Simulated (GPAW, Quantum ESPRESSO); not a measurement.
# Core-hole calculation of the O K edge in PbO2 (Fm-3m), part 3 of 4

Aim: the O K edge of PbO2 (Fm-3m) by two routes, a Lanczos recursion (XSpectra) and a sum over empty bands (GPAW), to see which features are robust.

Quantum ESPRESSO 7.5 and GPAW 26.7.0; core-hole supercells, plane-wave PAW LDA.

So far. Step 8 (Spectrum with XCH, O atom 2 (Quantum ESPRESSO)): The total-energy difference is 531.86 eV. One term is added: -8.83 eV, since the hole is spin-paired here and a spin-polarised one costs that much less in the free atom (computed apart). The photon energy is then 523.03 eV. The functional leaves an error in such absolute values: in the free atom LDA prices this hole 4.1 eV below PBE (computed apart), and PBE is itself good to a few eV.

## (9) Another broadening

Level of this step: X-ray absorption near-edge structure, plane-wave PAW LDA, one-electron final states by a Lanczos continued fraction (Quantum ESPRESSO).

The final state's lifetime shortens with energy, so measured features broaden above the edge; the saved Lanczos coefficients are redrawn with a width that grows.

File xspectra_plot.in:

```
&input_xspectra
   calculation='xanes_dipole', edge='K'
   prefix='x', outdir='tmp', xiabs=2, xe0=10.565
   xonly_plot=.true., x_save_file='xanes.sav'
   xniter=3000, xcheck_conv=20, xerror=0.005
   xcoordcrys=.false., xepsilon(1)=1, xepsilon(2)=0, xepsilon(3)=0
/
&plot
   xnepoint=413, xemin=-10, xemax=45, terminator=.true., cut_occ_states=.true.
   gamma_mode='variable', gamma_energy(1)=4, gamma_energy(2)=25, gamma_value(1)=0.3, gamma_value(2)=2.5
/
&pseudos
   filecore='../O.wfc'
/
&cut_occ
   cut_desmooth=0.1, cut_stepl=0.05, cut_stepu=0.05, cut_ierror=1e-5
/
6 6 6 0 0 0
```

Run with:

```bash
OMP_NUM_THREADS=1 xspectra.x -in xspectra_plot.in > xspectra_plot.out
```

Numbers of over 12 decimals in the logs are rounded to 6 here.

The program printed:

```text
     [... banner and references ...]
Reading input_file
     -------------------------------------------------------------------------

     calculation: xanes_dipole

     xonly_plot: TRUE
        => only the spectrum plot

     main plot parameters:
        cut_occ_states: TRUE
        gamma_mode:  variable
        -> first, constant up to point ( 4.00, 0.30) [eV]
        -> then, linear up to point (25.00, 2.50) [eV]
        -> finally, constant up to xemax
        xemin [eV]: -10.00
        xemax [eV]:  45.00
        xnepoint:  413
[...]
xemin [eV]: -10.00
        xemax [eV]:  45.00
        xnepoint:  413
        energy-dependent broadening parameter:
         -> first, constant up to point ( 4.00, 0.30) [eV]
         -> then, linear up to point (25.00, 2.50) [eV]
         -> finally, constant up to xemax
        Core level energy [eV]:  -543.1
         (from electron binding energy of neutral atoms in X-ray data booklet)

     Cross-section successfully written in xanes.dat

     -------------------------------------------------------------------------
                                END JOB XSpectra
     -------------------------------------------------------------------------
[key lines of the parts left out:]
Fermi level [eV]:  10.9246
```

Run time: 2.5 s. Hardware: 1 MPI rank of Arm Neoverse V2, shared host; peak memory 0.05 GiB.

With a Lorentzian half width 0.3 eV up to 4 eV, rising linearly to 2.5 eV at 25 eV, the maxima are 0.8 eV (2.48), 7.6 eV (2.24) and 17.0 eV (1.19).

## (10) Ground state of the crystal (GPAW)

The second program starts from its own ground state, on the same cell and functional.

File scf.py:

```python
import numpy as np
from ase import Atoms
from ase.parallel import parprint, paropen
from gpaw import GPAW, PW, FermiDirac, Mixer, MixerDif, setup_paths
from gpaw.test import gen
setup_paths.insert(0, '.')
gen('O', name='nch1s', xcname='LDA', corehole=(1, 0, 0), write_xml=True)
from gpaw.mpi import world
world.barrier()

atoms = Atoms('PbO2',
    cell=[[0, 2.701992, 2.701992],
     [2.701992, 0, 2.701992],
     [2.701992, 2.701992, 0]],
    scaled_positions=[[0, 0, 0],
     [0.75, 0.75, 0.75],
     [0.25, 0.25, 0.25]],
    pbc=True)
atoms.calc = calc = GPAW(legacy_gpaw=True, mode=PW(500), xc='LDA', setups={1: 'nch1s'},
    kpts={'size': (8, 8, 8), 'gamma': True}, occupations=FermiDirac(0.05),
    charge=0, mixer=Mixer(0.1, 5, 50), maxiter=150,
    convergence={'density': 0.0001}, txt='scf.txt')
energy = atoms.get_potential_energy() + calc.get_reference_energy()
ef = calc.get_fermi_level()
out = dict(energy=energy, fermi=ef, forces=atoms.get_forces().tolist())
parprint(f'all-electron energy {energy:.4f} eV, Fermi level {ef:.4f} eV')
ev = np.array([[calc.get_eigenvalues(k, s) for k in range(len(calc.get_ibz_k_points()))] for s in range(calc.get_number_of_spins())])
out['homo'], out['lumo'], out['counts'] = ev[ev < ef].max(), ev[ev > ef].min(), sorted(set((ev < ef).sum((0, 2)).tolist()))
out['filled'] = (ev[:, 0] < ef).sum(1).tolist()
import json
with paropen('out.json', 'w') as f:
    json.dump(out, f)
```

Run with:

```bash
OMP_NUM_THREADS=1 mpirun -n 4 gpaw python scf.py
```

The program printed:

```text
Input parameters:
  convergence: {density: 0.0001}
  kpts: {gamma: True,
         size: (8, 8, 8)}
  maxiter: 150
  mixer: {backend: pulay,
          beta: 0.1,
          method: separate,
          nmaxold: 5,
          weight: 50}
  mode: {ecut: 500.0,
         name: pw}
  occupations: {fixmagmom: False,
                name: fermi-dirac,
                width: 0.05}
  setups: {1: nch1s}

Initialize ...

[...]
2s(2) :    -0.872866     1.079797
*s    :     0.127134
2p(4) :    -0.337925     0.876472
*p    :     0.662075
*d    :     0.000000
--------------------------------

Diagonalizing with gridspacing h=0.050

state   all-electron     PAW
-------------------------------
2s:      -0.872866    -0.873954
2p:      -0.337925    -0.341740
*d:                    0.050276
*f:                    0.077289
-------------------------------
all-electron energy -571044.6964 eV, Fermi level 6.0364 eV
[key lines of the parts left out:]
Converged after 14 iterations.
Dipole moment: (0.000000, 0.000000, 0.000000) |e|*Ang
Free energy:    -17.950068
Fermi level: 6.03639
```

The mesh shows no gap, so the system is treated as a metal and the core electron is put at the Fermi level (neutral cell).

## (11) Spectrum without a core hole, O atom 2 (GPAW)

Without a hole the spectrum is the empty density of states of the right symmetry on the absorber, weighted by matrix elements. It needs only the small cell and serves as the baseline. The data set with a hole of occupation 0 only carries the core orbital.

File xas.py:

```python
import numpy as np
from ase import Atoms
from ase.parallel import parprint, paropen
from gpaw import GPAW, PW, FermiDirac, Mixer, MixerDif, setup_paths
from gpaw.test import gen
setup_paths.insert(0, '.')
gen('O', name='nch1s', xcname='LDA', corehole=(1, 0, 0), write_xml=True)
from gpaw.mpi import world
world.barrier()

atoms = Atoms('PbO2',
    cell=[[0, 2.701992, 2.701992],
     [2.701992, 0, 2.701992],
     [2.701992, 2.701992, 0]],
    scaled_positions=[[0, 0, 0],
     [0.75, 0.75, 0.75],
     [0.25, 0.25, 0.25]],
    pbc=True)
atoms.calc = calc = GPAW(legacy_gpaw=True, mode=PW(500), xc='LDA', setups={1: 'nch1s'},
    kpts={'size': (11, 11, 11), 'gamma': True}, occupations=FermiDirac(0.1),
    charge=0, mixer=Mixer(0.1, 5, 50), maxiter=150,
    convergence={'density': 0.0001}, txt='scf.txt')
energy = atoms.get_potential_energy() + calc.get_reference_energy()
ef = calc.get_fermi_level()
out = dict(energy=energy, fermi=ef, forces=atoms.get_forces().tolist())
parprint(f'all-electron energy {energy:.4f} eV, Fermi level {ef:.4f} eV')
ev = np.array([[calc.get_eigenvalues(k, s) for k in range(len(calc.get_ibz_k_points()))] for s in range(calc.get_number_of_spins())])
out['homo'], out['lumo'], out['counts'] = ev[ev < ef].max(), ev[ev > ef].min(), sorted(set((ev < ef).sum((0, 2)).tolist()))
out['filled'] = (ev[:, 0] < ef).sum(1).tolist()

from ase.units import Ha
from gpaw.xas import dipole_matrix_elements
nb = int(calc.get_number_of_electrons() / 2) + 27
top = nb
nscf = calc.fixed_density(kpts={'size': (10, 10, 10), 'gamma': True},
    convergence={'eigenstates': 1.0}, txt='nscf.txt')
nscf.diagonalize_full_hamiltonian(nbands=nb)
cell = atoms.cell.array
ops = [cell.T @ U.T @ np.linalg.inv(cell.T) for U in nscf.wfs.kd.symmetry.op_scc]
E = np.arange(-25, 34, 0.1)
fwhm = np.interp(E, [4, 25], [0.9, 3.5])
Y, X, zero, highest = 0, 0, 1e9, 1e9
for spin in range(nscf.get_number_of_spins()):
    wfs = nscf.wfs
    A = dipole_matrix_elements(wfs.setups[1])
    eps = np.zeros((wfs.kd.nibzkpts, nb))
    d = np.zeros((3, A.shape[1], wfs.kd.nibzkpts, nb), complex)
    for kpt in wfs.kpt_u:
        if kpt.s == spin and 1 in kpt.P_ani:
            eps[kpt.k] = kpt.eps_n * Ha
            d[:, :, kpt.k] = (kpt.weight * wfs.nspins / 2) ** 0.5 * np.inner(A, kpt.P_ani[1])
    world.sum(eps)
    world.sum(d)
    T = np.einsum('amkn,bmkn->abkn', d, d.conj()).real
    T = sum(np.einsum('ai,ijkn,bj->abkn', R, T, R) for R in ops) / len(ops)
    empty = eps > ef
    zero, highest = min(zero, eps[empty].min()), min(highest, eps[:, top - 1].min())
    lines = [(eps, T, empty)] if spin == 0 else lines + [(eps, T, empty)]
for eps, T, empty in lines:
    f = np.einsum('aakn->akn', T).reshape(3, -1)
    x = eps.ravel() - zero
    w = np.interp(x, E, fwhm) / 2.35482
    g = np.exp(-0.5 * ((E[:, None] - x) / w) ** 2) / (w * (2 * np.pi) ** 0.5)
    Y = Y + (f * empty.ravel()) @ g.T
    X = X + (f * ~empty.ravel()) @ g.T
out.update(E=E.round(2).tolist(), xas=Y.tolist(), xes=X.tolist(), zero=zero, valid=highest - zero, nk=len(eps), nb=nb)
for i in range(0, len(E), 10):
    parprint(f'{E[i]:7.2f}', *(f'{v:10.3e}' for v in Y[:, i]))
import json
with paropen('out.json', 'w') as f:
    json.dump(out, f)
```

Run with:

```bash
OMP_NUM_THREADS=1 mpirun -n 4 gpaw python xas.py
```

The program printed:

```text
Input parameters:
  convergence: {density: 0.0001}
  kpts: {gamma: True,
         size: (11, 11, 11)}
  maxiter: 150
  mixer: {backend: pulay,
          beta: 0.1,
          method: separate,
          nmaxold: 5,
          weight: 50}
  mode: {ecut: 500.0,
         name: pw}
  occupations: {fixmagmom: False,
                name: fermi-dirac,
                width: 0.1}
  setups: {1: nch1s}

Initialize ...

[...]
*p    :     0.662075
*d    :     0.000000
--------------------------------

Diagonalizing with gridspacing h=0.050

state   all-electron     PAW
-------------------------------
2s:      -0.872866    -0.873954
2p:      -0.337925    -0.341740
*d:                    0.050276
*f:                    0.077289
-------------------------------
all-electron energy -571044.6966 eV, Fermi level 6.1891 eV
[...]
32.00  7.060e-05  7.060e-05  7.060e-05
  33.00  5.971e-05  5.971e-05  5.971e-05
[key lines of the parts left out:]
Converged after 12 iterations.
Dipole moment: (0.000000, 0.000000, 0.000000) |e|*Ang
Free energy:    -17.955274
Fermi level: 6.18913
```

The O K spectrum, O atom 2, no core hole (energy from the lowest empty level; intensity scaled to a mean of 1 over the first 20 eV):

| E (eV) | intensity |
| --- | --- |
| -2.0 | 0.00 |
| -0.5 | 0.06 |
| 1.0 | 1.59 |
| 2.5 | 1.07 |
| 4.0 | 0.00 |
| 5.5 | 0.38 |
| 7.0 | 1.23 |
| 8.5 | 2.38 |
| 10.0 | 1.47 |
| 11.5 | 0.30 |
| 13.0 | 0.26 |
| 14.5 | 0.58 |
| 16.0 | 0.73 |
| 17.5 | 1.13 |
| 19.0 | 1.19 |
| 20.5 | 1.05 |
| 22.0 | 0.85 |
| 23.5 | 0.53 |
| 25.0 | 0.45 |
| 26.5 | 0.45 |
| 28.0 | 0.50 |
| 29.5 | 0.71 |
| 31.0 | 0.86 |

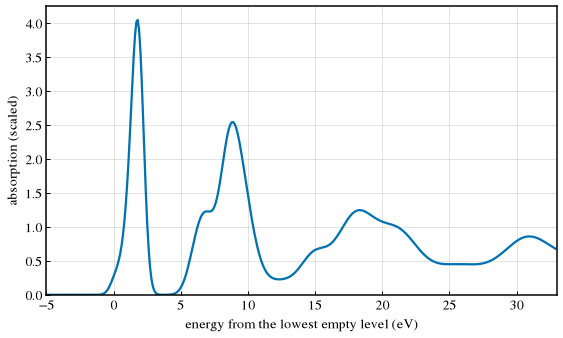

The O K edge, O atom 2, no core hole: main maxima at 1.8, 8.9 and 18.3 eV.

Main maxima below 24 eV (height): 1.8 eV (4.05), 8.9 eV (2.54) and 18.3 eV (1.25). 

The same matrix elements for filled bands give the O K emission of O atom 2 (ground-state approximation; energy from the lowest empty level, largest value 1):

```
E (eV)  emission
 -24.0      0.00
 -22.5      0.00
 -21.0      0.00
 -19.5      0.00
 -18.0      0.00
 -16.5      0.00
 -15.0      0.00
 -13.5      0.00
 -12.0      0.00
 -10.5      0.00
  -9.0      0.01
  -7.5      0.06
  -6.0      0.02
  -4.5      0.30
  -3.0      0.46
  -1.5      0.77
   0.0      0.16
   1.5      0.00
   3.0      0.00
```

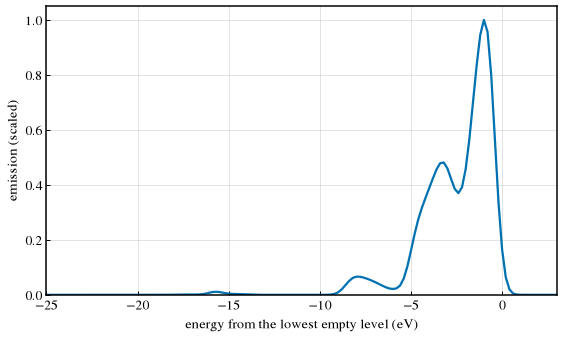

X-ray emission from the filled bands.

Emission maxima: -3.2 eV (0.48) and -1.0 eV (1.00).

## (12) Supercell without a hole, the energy reference (GPAW)

Total energies of two programs can't be mixed, so the cell and mesh of GPAW's hole run get a reference energy of their own.

Changes to scf.py since step 10:

```diff
@@ -10,12 +10,21 @@
 
-atoms = Atoms('PbO2',
-    cell=[[0, 2.701992, 2.701992],
-     [2.701992, 0, 2.701992],
-     [2.701992, 2.701992, 0]],
+atoms = Atoms('Pb4O8',
+    cell=[[0, 0, 5.403984],
+     [5.403984, 0, 0],
+     [0, 5.403984, 0]],
     scaled_positions=[[0, 0, 0],
+     [0, 0.5, 0.5],
+     [0.5, 0.5, 0],
+     [0.5, 0, 0.5],
      [0.75, 0.75, 0.75],
-     [0.25, 0.25, 0.25]],
+     [0.75, 0.25, 0.25],
+     [0.25, 0.25, 0.75],
+     [0.25, 0.75, 0.25],
+     [0.25, 0.25, 0.25],
+     [0.25, 0.75, 0.75],
+     [0.75, 0.75, 0.25],
+     [0.75, 0.25, 0.75]],
     pbc=True)
-atoms.calc = calc = GPAW(legacy_gpaw=True, mode=PW(500), xc='LDA', setups={1: 'nch1s'},
-    kpts={'size': (8, 8, 8), 'gamma': True}, occupations=FermiDirac(0.05),
+atoms.calc = calc = GPAW(legacy_gpaw=True, mode=PW(500), xc='LDA', setups={4: 'nch1s'},
+    kpts={'size': (5, 5, 5), 'gamma': True}, occupations=FermiDirac(0.1),
     charge=0, mixer=Mixer(0.1, 5, 50), maxiter=150,
```

Run with:

```bash
OMP_NUM_THREADS=1 mpirun -n 4 gpaw python scf.py
```

The program printed:

```text
Input parameters:
  convergence: {density: 0.0001}
  kpts: {gamma: True,
         size: (5, 5, 5)}
  maxiter: 150
  mixer: {backend: pulay,
          beta: 0.1,
          method: separate,
          nmaxold: 5,
          weight: 50}
  mode: {ecut: 500.0,
         name: pw}
  occupations: {fixmagmom: False,
                name: fermi-dirac,
                width: 0.1}
  setups: {4: nch1s}

Initialize ...

[...]
2s(2) :    -0.872866     1.079797
*s    :     0.127134
2p(4) :    -0.337925     0.876472
*p    :     0.662075
*d    :     0.000000
--------------------------------

Diagonalizing with gridspacing h=0.050

state   all-electron     PAW
-------------------------------
2s:      -0.872866    -0.873954
2p:      -0.337925    -0.341740
*d:                    0.050276
*f:                    0.077289
-------------------------------
all-electron energy -2284178.7970 eV, Fermi level 6.1982 eV
[key lines of the parts left out:]
Converged after 13 iterations.
Dipole moment: (0.000000, 0.000000, 0.000000) |e|*Ang
Free energy:    -71.830478
Fermi level: 6.19821
```

Reference energy: -2284178.797 eV with the cores included.

(Continued in part 4 of 4.)

[Banner, clock and machine lines of the logs are left out without a mark of their own.]

[Logs are printed without paths, hosts, clocks, repeated set-up lines and the standing remarks that a program may print on its own settings, such as how far it seeks lower states.]

[Hosts, paths, dates, database ids (printed as entryN), source tags and the programs' standing remarks are cut or masked in the printed files.]

[Lists of maxima count a maximum above −3 eV only where it reaches 4 % of the highest in the window and stands out from its surroundings by 2 % of it (1.5 % where it reaches 55 %); shoulders and weaker maxima are passed over, and of the rest the first, up to two pre-edge ones and the few strongest are named.]
